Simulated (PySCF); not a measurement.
# C2H2BrN (bromoacetonitrile) at PBE0/def2-SVPD

What is the energy change on altering one bond length of C2H2BrN (bromoacetonitrile) at PBE0/def2-SVPD? 

The results are computed with PySCF 2.14.0.

2 further runs of the same task are left out: 2 set aside as unsound or not needed.

### 1 Starting point

C2H2BrN: 6 atoms, total charge 0, spin state singlet. As SMILES, `N#CCBr`. The coordinates come from a PBE0-D4/def2-TZVP relaxation.

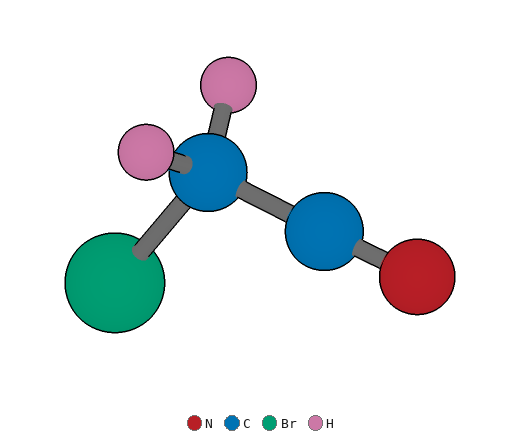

Viewed from a chosen angle; nitrogen red, carbon blue, bromine teal, hydrogen pink.

### 2 The energy at PBE0/def2-SVPD

Contents of calc.py:

```python
from pyscf import gto, dft

system = gto.M(
    atom=[
    ('N', (0.466200, -1.957100, 0.836200)),
    ('C', (0.272900, -0.905000, 0.416300)),
    ('C', (0.051500, 0.425400, -0.099600)),
    ('Br', (-1.556700, 0.505200, -1.181800)),
    ('H', (0.881600, 0.732400, -0.733000)),
    ('H', (-0.073400, 1.135200, 0.715800)),
],
    basis='def2-svpd',
    spin=0,
    max_memory=1860,
    verbose=3,
)

mf = dft.RKS(system)
mf.xc = 'pbe0'
mf.conv_tol = 1e-10
mf.grids.level = 5
mf.kernel()
if not mf.converged:
    mf = mf.newton().run(mf.mo_coeff, mf.mo_occ)

e_tot = mf.e_tot
print('E = %.10f Eh' % e_tot)
```

Launch:

```bash
$ OMP_NUM_THREADS=1 python calc.py
```

Standard output:

```text
converged SCF energy = -2705.43877445771
E = -2705.4387744577 Eh
```

It took 18 s on 1 thread of Intel Xeon Platinum 8488C (Sapphire Rapids), shared host; peak memory 0.65 GiB.

### 3 The distorted shape

Contents of calc.py:

```python
from pyscf import gto, dft

molecule = gto.Mole()
molecule.atom = '''
N      1.090183    -4.955431     2.067644
C      0.724899    -2.967250     1.274148
C      0.097321     0.803889    -0.188217
Br    -2.941737     0.954690    -2.233278
H      1.665983     1.384035    -1.385169
H     -0.138706     2.145217     1.352666
'''
molecule.basis = 'def2-svpd'
molecule.max_memory = 1860
molecule.charge = 0
molecule.unit = 'bohr'
molecule.verbose = 3
molecule.build()

mf = dft.RKS(molecule, xc='pbe0')
mf.grids.level = 5
mf.conv_tol = 1e-10
mf.kernel()
if not mf.converged:
    mf = mf.newton().run(mf.mo_coeff, mf.mo_occ)

e_tot = mf.e_tot
print('E(%s) = %.9f' % ('PBE0', e_tot))
```

Launch:

```bash
$ OMP_NUM_THREADS=1 python calc.py
```

Standard output:

```text
converged SCF energy = -2705.32874059628
E(PBE0) = -2705.328740596
```

It took 23 s on 1 thread of Intel Xeon Platinum 8488C (Sapphire Rapids), shared host; peak memory 0.65 GiB.

### 4 Results

Level: PBE0/def2-SVPD.

| quantity | value |
| --- | --- |
| first shape: total energy | -2705.43877 Eh |
| first shape: dipole moment | 3.28 D |
| first shape: HOMO energy | -8.78 eV |
| first shape: LUMO energy | -1.60 eV |
| first shape: HOMO–LUMO gap | 7.18 eV |
| distorted shape: total energy | -2705.32874 Eh |
| distorted shape: dipole moment | 4.79 D |
| distorted shape: HOMO energy | -9.10 eV |
| distorted shape: LUMO energy | -3.32 eV |
| distorted shape: HOMO–LUMO gap | 5.78 eV |
| energy change with the C2–C3 bond stretched from 1.444 to 2.166 Å | 2.994 eV |

What this shows: With the C2–C3 bond stretched from 1.444 to 2.166 Å the energy rises by 2.99 eV (289 kJ/mol). The first shape isn't relaxed at this level, so the change isn't measured from a minimum. Mulliken charges (first shape) run from -0.31 on C3 to +0.15 on C2; in a basis this large or diffuse they mean little.
